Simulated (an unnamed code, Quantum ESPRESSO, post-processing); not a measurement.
# honeycomb InP, 1 layer in an electric field, part 5 of 6

How does honeycomb InP, 1 layer respond to a gate-like field without added charge?

Quantum ESPRESSO 7.5; plane-wave DFT, RPBE, GBRV ultrasoft pseudopotentials made under PBE; geometry and cross-check by the unnamed code with PAW datasets.

So far. Step 13 (Band structure: field -0.2 V/Å): Along this path the valence top lies at K and the conduction bottom at Γ. Step 14 (Valence density): The density integrates to 18.000 electrons, as the 18 of the input ask.

**16. Charge moved by a field of 0.2 V/Å**

Numbers from this step:

- largest charge moved across a plane: 0.001089 e/Å²
- dipole step: -0.6425 eV

Planar mean against z:

```csv
z (Å),planar mean (e/Å³)
2,2.4e-8
3,2.4e-7
4,2.3e-6
5,2.0e-5
6,1.2e-4
7,5.7e-4
8,3.1e-4
9,1.4e-4
10,-7.3e-4
11,-3.3e-4
12,-6.7e-5
13,-1.0e-5
14,-1.2e-6
15,-1.2e-7
16,-1.2e-8
```

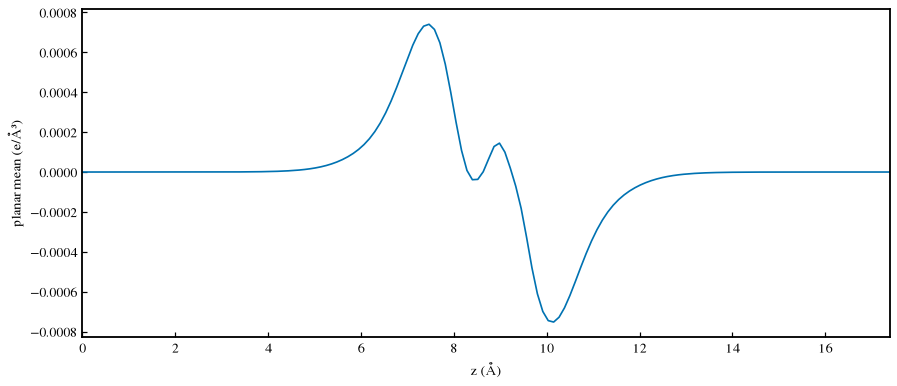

Planar mean against z.

The running integral, electrons below z by z:

```csv
z (Å),"running integral, electrons below z (e/Å²)"
2,1.1e-8
3,1.2e-7
4,1.2e-6
5,1.0e-5
6,7.5e-5
7,4.1e-4
8,0.00102
9,0.00108
10,7.5e-4
11,1.8e-4
12,3.2e-5
13,4.2e-6
14,4.5e-7
15,4.5e-8
```

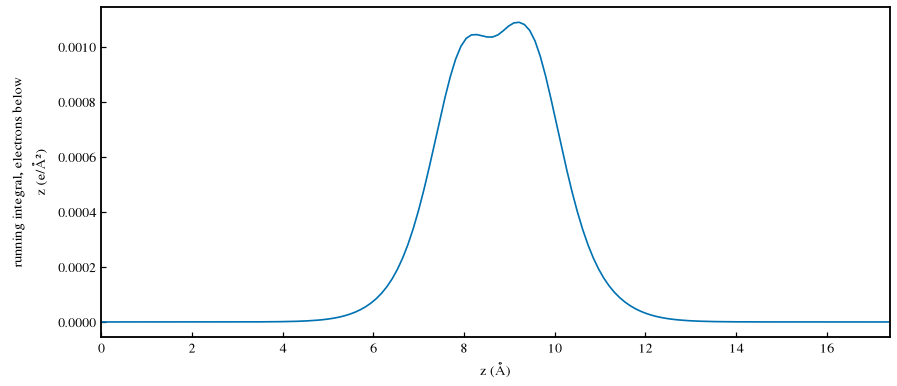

Running integral, electrons below z against z.

**17. Polarisability from the dipole between 0 and 0.1 V/A**

Numbers from this step:

```
change of slope in the vacuum : 0.09998 eV/Å
polarisability a cell         : 3.952 Å³
sheet polarisability 4πα/A    : 3.220 Å
```

The change of the potential energy, second field less first by z:

```csv
z (Å),"change of the potential energy, second field less first (eV)"
0,-0.365
1,-0.622
2,-0.522
3,-0.422
4,-0.322
5,-0.222
6,-0.125
7,-0.0411
8,-0.00471
9,0.00118
10,0.00917
11,0.0671
12,0.158
13,0.256
14,0.356
15,0.456
16,0.556
17,0.571
```

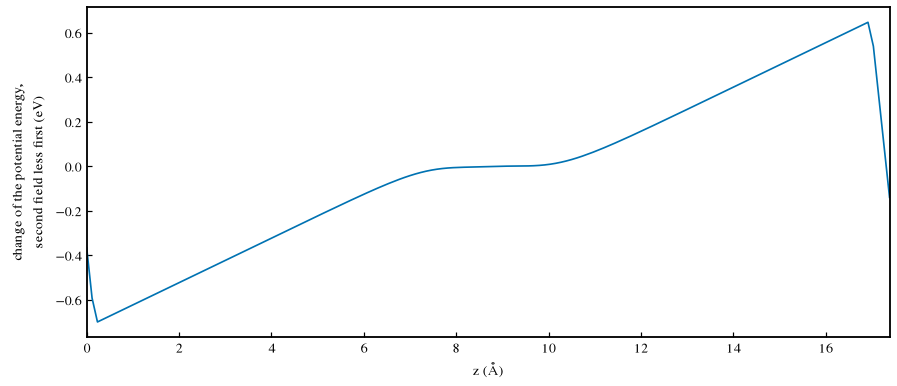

Change of the potential energy, second field less first, plotted against z.

**18. Dipole against field**

Table of dipole along the normal, dipole moment by applied field:

```csv
applied field (V/Å),"dipole along the normal, dipole moment (e·Å)"
-0.200,0.0352
0.000,0.0903
0.100,0.118
0.200,0.145
```

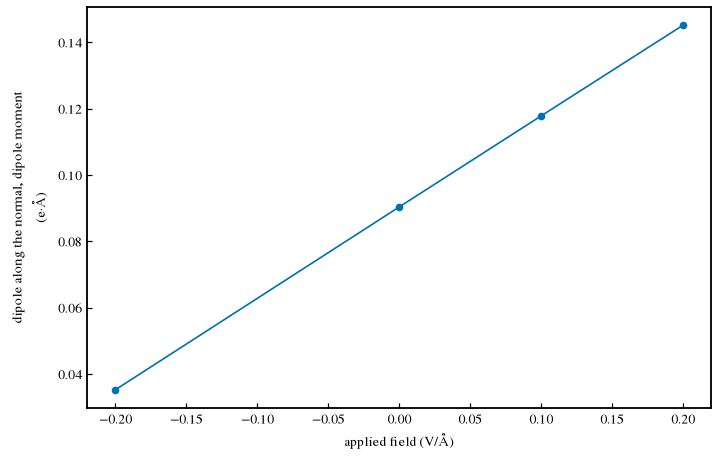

Dipole along the normal, dipole moment, plotted against applied field.

**19. The same in the unnamed code: field 0.1 V/Å**

A second code with its own PAW datasets, on the same atoms.

Level of this step: plane-wave DFT, PBE, unnamed-code PAW (unnamed code).

input.yaml

```yaml
crystal:
  lattice:
    - [4.2203226228, 0.0, 0.0]
    - [-2.1101613114, 3.6549066035, 0.0]
    - [0.0, 0.0, 17.5]
  atoms:
    - { symbol: P, position: [0.6666666667, 0.3333333333, 0.4857751253] }
    - { symbol: In, position: [0.3333333333, 0.6666666667, 0.5142248747] }
kpoints:
  mp_grid: { grid: [6, 6, 1] }
hamiltonian:
  xc: pbe
scf:
  occupations: { method: fermi_dirac, width: 0.054 }
  convergence: { dr2_threshold: 1.0e-09 }
efield:
  axis: 3
  dipole_correction: true
  ramp_position: 0.97
  ramp_width: 0.04
  amplitude: 0.1
output:
  write_potential: true
  write_density: true
  volumetric_format: npy
```

Started as:

```sh
$ dft run input.yaml --threads 2 --pin off --max-ram 4096MiB --backend cpu --events-out ev --progress --plain --runs-dir out
```

Numbers of over 12 decimals in the logs are rounded to 6 here.

Log:

```text
[...]
Crystal: 2 atoms, lattice volume = 269.935 Å³
Basis set: ecut = 420 eV, 5261 PW (Γ)
Bands: 13, of which v1, the nominal top of the filled ones, is band 9 counted from 1 (8 counted from 0)
Symmetry: 6 space group operations
[...]
k-points: 7 of 36 (time reversal used)
[...]
SCF iter   1: F=—  HF=-6353.805440 eV  |F-HF|=—  |Δ(HF+E_count)|=         —  Δρ=1.90e-2  dr2=2.45e0  ethr=3.10e-3  p=0.027 e·Å  D=1.81e-2 V/Å  ΔV_dip=-0.32 eV  dr2_dipole=8.30e-2  V_vac-E_F(+/−)=6.71/5.44 eV  ⟨swp⟩=7.3  Hψ=671  notcnv=0
[...]
SCF iter  10: F=-6353.138529 eV  HF=-6353.138529 eV  |F-HF|=2.22e-10  |Δ(HF+E_count)|=  4.45e-10  Δρ=1.96e-7  dr2=2.66e-10  ethr=5.56e-12  p=0.113 e·Å  D=7.55e-2 V/Å  ΔV_dip=-1.32 eV  dr2_dipole=5.56e-11  V_vac-E_F(+/−)=4.70/4.43 eV  ⟨swp⟩=5.9  Hψ=346  notcnv=0
SCF 1 converged in 10 iterations: F = -6353.138529 eV  dr2 = 2.66e-10
[...]
WARN: The output density's exchange-correlation potential varies sharply where the density is thin. Do not read a vacuum level from v_tot or v_xc, or from such a field of the output density. On a cell that repeats whose density bears no net charge and no dipole along the vacuum's axis use v_es (v_loc + v_h of the components); under efield.dipole_correction with no amplitude use v_es + v_field, which holds any externa [...]
SCF converged after 10 iterations
Free energy (F): -6353.138529 eV
[...]
Internal energy: -6353.138524 eV  (E = F + TS)
E sigma→0 (E₀):  -6353.138526 eV
Entropy (-TS):   -0.000005 eV (-0.003 meV/atom)
Fermi energy:    -2.397900 eV
Dipole field:    D = 0.075503 V/Å  (p = 0.112633 e·Å, saw-weighted, corrected)
Work function:   not extracted (applied field tilts the vacuum); planar V_es + V_field profile in the machine report
[...]
--- Band table (eV; the first three rows and the last of 7) ---
  k-point 0: bands = [... 5 lower, -13.0016, -4.8878, -3.1455, -3.1455, -1.8911, 0.6860, 2.0079, 2.0079]
  k-point 1: bands = [... 5 lower, -12.7715, -5.3234, -4.2308, -3.5480, -0.6944, 0.8224, 1.8783, 2.3147]
  k-point 2: bands = [... 5 lower, -12.1706, -7.1508, -4.1720, -3.7623, -0.6101, 0.2938, 2.4497, 3.2948]
  k-point 6: bands = [... 5 lower, -11.4899, -8.0778, -5.7869, -2.9444, -0.7885, 2.4586, 2.4922, 3.8865]
```

Elapsed: 2.1 s, on 2 threads of Arm Neoverse V1, shared host; peak memory 0.37 GiB; 4.1 s of CPU time.

Numbers from this step:

```
free energy             : -6353.1385 eV
Fermi energy            : -2.398 eV
gap by band count       : 1.053 eV
dipole along the normal : 0.1126 e·Å
```

At 0.1 V/Å the unnamed code's dipole is 0.1126 e Å against 0.1178 from pw.x, under another functional.

**20. The same in the unnamed code: field -0.1 V/Å**

input.yaml is the input of step 19 with these lines changed:

```diff
@@ -20,3 +20,3 @@
   ramp_width: 0.04
-  amplitude: 0.1
+  amplitude: -0.1
 output:
```

Log:

```text
[...]
Crystal: 2 atoms, lattice volume = 269.935 Å³
Basis set: ecut = 420 eV, 5261 PW (Γ)
Bands: 13, of which v1, the nominal top of the filled ones, is band 9 counted from 1 (8 counted from 0)
Symmetry: 6 space group operations
[...]
k-points: 7 of 36 (time reversal used)
[...]
--- Band table (eV; the first three rows and the last of 7) ---
  k-point 0: bands = [... 5 lower, -13.0435, -4.9422, -3.1868, -3.1868, -1.9228, 0.4404, 1.7631, 1.9667]
  k-point 1: bands = [... 5 lower, -12.8136, -5.3729, -4.2714, -3.5893, -0.7430, 0.6399, 1.7416, 2.0931]
  k-point 2: bands = [... 5 lower, -12.2132, -7.1934, -4.2135, -3.8064, -0.6610, 0.2196, 2.2042, 3.0827]
  k-point 6: bands = [... 5 lower, -11.5332, -8.1192, -5.8283, -2.9817, -0.8582, 2.4012, 2.4361, 3.7059]
[key lines of the parts left out:]
SCF converged after 10 iterations
Free energy (F): -6353.121489 eV
Fermi energy:    -2.432490 eV
Dipole field:    D = 0.038712 V/Å  (p = 0.057750 e·Å, saw-weighted, corrected)
```

It took 2.2 s on 2 threads; peak memory 0.37 GiB.

Read from the output:

| Property | Result |
| --- | --- |
| free energy | -6353.1215 eV |
| Fermi energy | -2.432 eV |
| gap by band count | 1.059 eV |
| dipole along the normal | 0.05775 e·Å |

**21. Dipole against field, the unnamed code**

Dipole along the normal, dipole moment against applied field:

```csv
applied field (V/Å),"dipole along the normal, dipole moment (e·Å)"
-0.1000,0.0577
0.0000,0.0852
0.1000,0.113
```

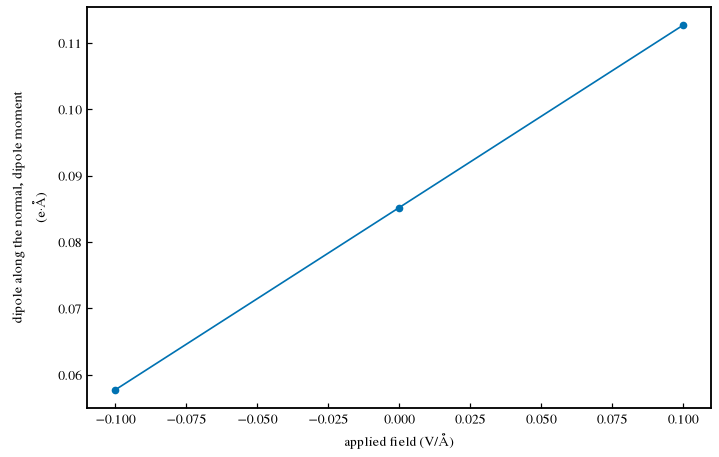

Dipole along the normal, dipole moment against applied field.

**22. SCF with pw.x, with smearing = mp and degauss = 0.05**

A sensitivity test on the input.

Level of this step: plane-wave DFT, RPBE, GBRV ultrasoft pseudopotentials made under PBE (Quantum ESPRESSO 7.5). input_dft overrides the functional of the files.

f1.w0.in

```
&control
  prefix = 'f1.w0'
  outdir = './out'
  pseudo_dir = './pseudo'
  calculation = 'scf'
  tprnfor = .true.
  tefield = .true.
  dipfield = .true.
/
&system
  ibrav = 0
  nat = 2
  ntyp = 2
  ecutwfc = 40
  ecutrho = 200
  input_dft = 'rpbe'
  occupations = 'smearing'
  smearing = 'mp'
  degauss = 0.05
  edir = 3
  emaxpos = 0.97
  eopreg = 0.04
  eamp = 0.00194469
/
&electrons
  conv_thr = 1e-09
  mixing_beta = 0.4
  electron_maxstep = 120
  mixing_mode = 'plain'
/
ATOMIC_SPECIES
  P   30.9738  p_pbe_v1.5.uspp.F.UPF
  In  114.8180  in_pbe_v1.4.uspp.F.UPF
CELL_PARAMETERS angstrom
  4.22032262281796 0.00000000000000 -0.00000000000000
  -2.11016131140898 3.65490660352653 -0.00000000000000
  -0.00000000000000 -0.00000000000000 17.50000000000000
ATOMIC_POSITIONS crystal
  P   0.666666666667 0.333333333333 0.485775125302
  In  0.333333333333 0.666666666667 0.514224874698
K_POINTS automatic
  6 6 1 0 0 0
```

Started as:

```sh
$ OMP_NUM_THREADS=1 mpirun -n 2 pw.x -nk 2 -in f1.w0.in > f1.w0.out
```

Log:

```text
[banner, memory and clock lines left out]
Program PWSCF v.7.5 starts
[citation notice left out]

[...]
bravais-lattice index     =            0
     lattice parameter (alat)  =       7.9753  a.u.
     unit-cell volume          =    1821.6150 (a.u.)^3
     number of atoms/cell      =            2
     number of atomic types    =            2
     number of electrons       =        18.00
     number of Kohn-Sham states=           13
     kinetic-energy cutoff     =      40.0000  Ry
     charge density cutoff     =     200.0000  Ry
     scf convergence threshold =      1.0E-09
     mixing beta               =       0.4000
     number of iterations used =            8  plain     mixing
     Exchange-correlation= RPBE
                           (   1   4  44   4   0   0   0)

[...]
PseudoPot. # 1 for P  read from file:
     ./pseudo/p_pbe_v1.5.uspp.F.UPF
     Pseudo is Ultrasoft + core correction, Zval =  5.0
     Generated by new atomic code, or converted to UPF format
     Using radial grid of  903 points,  6 beta functions with:
                l(1) =   0
                l(2) =   0
                l(3) =   1
                l(4) =   1
                l(5) =   2
                l(6) =   2
     Q(r) pseudized with  8 coefficients,  rinner =    1.300   1.300   1.300
                                                       1.300   1.300

     PseudoPot. # 2 for In read from file:
     ./pseudo/in_pbe_v1.4.uspp.F.UPF
     Pseudo is Ultrasoft + core correction, Zval = 13.0
     Generated by new atomic code, or converted to UPF format
     Using radial grid of  889 points,  6 beta functions with:
                l(1) =   0
                l(2) =   0
                l(3) =   1
                l(4) =   1
                l(5) =   2
                l(6) =   2
     Q(r) pseudized with  6 coefficients,  rinner =    1.400   1.400   1.400
                                                       1.400   1.400

     atomic species   valence    mass     pseudopotential
     P                 5.00    30.97380     P ( 1.00)
     In               13.00   114.81800     In( 1.00)

     No symmetry found

[...]
number of k points=    20  Methfessel-Paxton smearing, width (Ry)=  0.0500
[...]
Dense  grid:    86843 G-vectors     FFT dimensions: (  36,  36, 150)

     Smooth grid:    62119 G-vectors     FFT dimensions: (  36,  36, 135)

     Initial potential from superposition of free atoms

     starting charge      16.4998, renormalised to      18.0000

     negative rho (up, down):  3.808E-04 0.000E+00

     Adding external electric field

     Computed dipole along edir(3) :
        Dipole                0.4275 Ry au,          1.0867 Debye
        Dipole field          0.0029 Ry au,

        E field amplitude [Ha a.u.]:  1.9447E-03
        Potential amp.       -0.0638 Ry
        Total length         31.7474 bohr

     Starting wfcs are   13 randomized atomic wfcs

     Self-consistent Calculation

     iteration #  1     ecut=    40.00 Ry     beta= 0.40
     Davidson diagonalization with overlap
     ethr =  1.00E-02,  avg # of iterations =  7.4

     negative rho (up, down):  1.943E-04 0.000E+00

     Adding external electric field

     Computed dipole along edir(3) :
        Dipole                0.4535 Ry au,          1.1527 Debye
        Dipole field          0.0031 Ry au,

        E field amplitude [Ha a.u.]:  1.9447E-03
        Potential amp.       -0.0752 Ry
        Total length         31.7474 bohr

     total energy              =    -148.43970922 Ry
     estimated scf accuracy    <       2.50898517 Ry

     iteration #  2     ecut=    40.00 Ry     beta= 0.40
[...]
negative rho (up, down):  1.773E-04 0.000E+00

[...]
Dipole                0.0269 Ry au,          0.0683 Debye
[...]
E field amplitude [Ha a.u.]:  1.9447E-03
[...]
total energy              =    -149.04318827 Ry
     estimated scf accuracy    <       0.09194235 Ry

     iteration #  3     ecut=    40.00 Ry     beta= 0.40
[...]
negative rho (up, down):  2.021E-04 0.000E+00

[...]
Dipole                0.2486 Ry au,          0.6320 Debye
[...]
E field amplitude [Ha a.u.]:  1.9447E-03
[...]
total energy              =    -149.06074649 Ry
     estimated scf accuracy    <       0.03880151 Ry

     iteration #  4     ecut=    40.00 Ry     beta= 0.40
[...]
negative rho (up, down):  2.184E-04 0.000E+00

[...]
Dipole                0.2425 Ry au,          0.6162 Debye
[...]
E field amplitude [Ha a.u.]:  1.9447E-03
[...]
total energy              =    -149.06553496 Ry
     estimated scf accuracy    <       0.00454346 Ry

     iteration #  5     ecut=    40.00 Ry     beta= 0.40
[...]
negative rho (up, down):  2.418E-04 0.000E+00

[...]
Dipole                0.2286 Ry au,          0.5811 Debye
[...]
E field amplitude [Ha a.u.]:  1.9447E-03
[...]
total energy              =    -149.06577905 Ry
     estimated scf accuracy    <       0.00032711 Ry

     iteration #  6     ecut=    40.00 Ry     beta= 0.40
[...]
negative rho (up, down):  2.288E-04 0.000E+00

[...]
Dipole                0.2326 Ry au,          0.5913 Debye
[...]
E field amplitude [Ha a.u.]:  1.9447E-03
[...]
total energy              =    -149.06584964 Ry
     estimated scf accuracy    <       0.00002067 Ry

     iteration #  7     ecut=    40.00 Ry     beta= 0.40
[...]
negative rho (up, down):  2.218E-04 0.000E+00

[...]
Dipole                0.2337 Ry au,          0.5941 Debye
[...]
E field amplitude [Ha a.u.]:  1.9447E-03
[...]
total energy              =    -149.06586062 Ry
     estimated scf accuracy    <       0.00000196 Ry

     iteration #  8     ecut=    40.00 Ry     beta= 0.40
[...]
negative rho (up, down):  2.192E-04 0.000E+00

[...]
Dipole                0.2329 Ry au,          0.5921 Debye
[...]
E field amplitude [Ha a.u.]:  1.9447E-03
[...]
total energy              =    -149.06586082 Ry
     estimated scf accuracy    <       0.00000071 Ry

     iteration #  9     ecut=    40.00 Ry     beta= 0.40
[...]
negative rho (up, down):  2.185E-04 0.000E+00

[...]
Dipole                0.2329 Ry au,          0.5920 Debye
[...]
E field amplitude [Ha a.u.]:  1.9447E-03
[...]
total energy              =    -149.06586100 Ry
     estimated scf accuracy    <       0.00000003 Ry

     iteration # 10     ecut=    40.00 Ry     beta= 0.40
[...]
negative rho (up, down):  2.184E-04 0.000E+00

[...]
Dipole                0.2330 Ry au,          0.5922 Debye
[...]
E field amplitude [Ha a.u.]:  1.9447E-03
[...]
total energy              =    -149.06586102 Ry
     estimated scf accuracy    <          8.8E-09 Ry

     iteration # 11     ecut=    40.00 Ry     beta= 0.40
[...]
negative rho (up, down):  2.187E-04 0.000E+00

[...]
Dipole                0.2329 Ry au,          0.5921 Debye
[...]
E field amplitude [Ha a.u.]:  1.9447E-03
[...]
End of self-consistent calculation

          k = 0.0000 0.0000 0.0000 (  7687 PWs)   bands (ev):

   -16.9564 -16.8166 -16.8166 -16.7263 -16.7263 -12.8566  -4.7491  -3.0090
    -3.0090  -1.6818   0.7116   1.9679   2.1714

          k = 0.0000 0.1925 0.0000 (  7744 PWs)   bands (ev):

   -16.9469 -16.8249 -16.8059 -16.7315 -16.7196 -12.6270  -5.1705  -4.0822
    -3.4100  -0.5247   0.9047   1.9849   2.2802

[...]
the Fermi energy is    -1.5770 ev

!    total energy              =    -149.06586100 Ry
     estimated scf accuracy    <          5.7E-10 Ry
     smearing contrib. (-TS)   =       0.00399253 Ry
     internal energy E=F+TS    =    -149.06985353 Ry

     The total energy is F=E-TS. E is the sum of the following terms:
     one-electron contribution =    -370.37929194 Ry
     hartree contribution      =     191.15824726 Ry
     xc contribution           =     -43.74440694 Ry
     ewald contribution        =      73.89612977 Ry
     electric field correction =      -0.00053167 Ry

     convergence has been achieved in  11 iterations

     negative rho (up, down):  2.187E-04 0.000E+00

     Forces acting on atoms (cartesian axes, Ry/au):

     atom    1 type  1   force =     0.00000012    0.00000001    0.00127664
     atom    2 type  2   force =    -0.00000012   -0.00000001   -0.00127664

     Total force =     0.001805     Total SCF correction =     0.000057

[...]
```

Hardware: 2 MPI ranks.

The changed values were drawn from a wide range, not chosen for quality; the comparison shows what they did here together.

Beside the run it was changed from:

```csv
quantity,this run,unchanged run,difference
dipole along the normal (e·Å),0.1233,0.1178,0.0055
free energy (eV),-2028.144,-2028.146,0.0021
SCF iterations,11,7,
```

The free energy moves by +1 meV an atom.

This run starts from superposed atoms, the unchanged one from a saved density, so their iteration counts don't compare.

The free energy holds the smearing's entropy term, so it moves with degauss by construction.

The physical values in this table move by up to 4.7 %.

(Continued in part 6 of 6.)

[Logs are printed without paths, hosts, clocks, repeated set-up lines and the standing remarks that a program may print on its own settings, such as how far it seeks lower states.]

[Hosts, paths, dates, database ids (printed as entryN), source tags and the programs' standing remarks are cut or masked in the printed files.]

[Maps of the electrostatic potential energy from the unnamed code leave out the sawtooth potential of an applied field or a dipole correction, so their vacuum need not be flat; planar profiles and work functions include it.]
